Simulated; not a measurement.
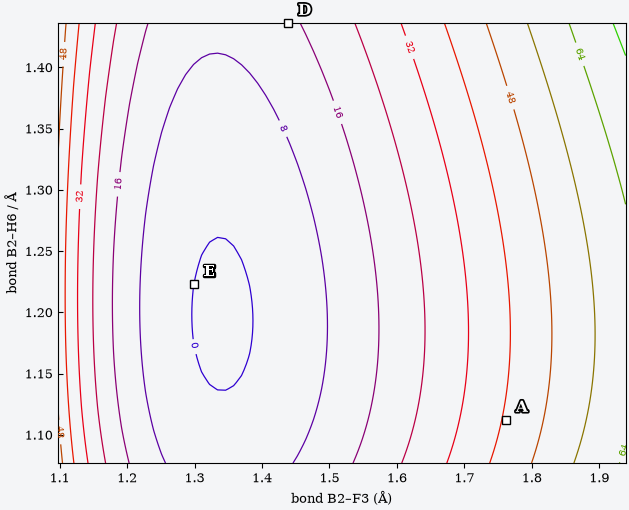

BFH3N, SMILES NBF. 
- Two internal coordinates are moved rigidly from the geometry relaxed at PBE0-D4/def2-TZVP, all others fixed.
- Coordinates scanned: (1) bond B2–F3; (2) bond B2–H6.
- The scan uses a 7 × 7 grid.
- Points are written as (first, second).
- All energies are given in kcal/mol relative to the lowest grid point.
- Level of theory: RKS PBE0-D4/def2-TZVPP.

Drawn: contour lines labelled in kcal/mol, lettered points. Between grid points the surface is interpolated.

Q: Is E the lowest point of the computed grid?

A: Yes. E, at (1.299 Å, 1.223 Å), has the lowest energy of the grid.

Q: Rank the lettered points by energy, lowest first.

A: E (0 kcal/mol), D (15 kcal/mol), A (41 kcal/mol).

Run times: 49 timed runs behind this (PBE0-D4/def2-TZVPP; inputs of 6 atoms) took 1.5 to 1.7 s of wall time each (median 1.6 s), on 2 threads (processor not recorded). The program was a development build.
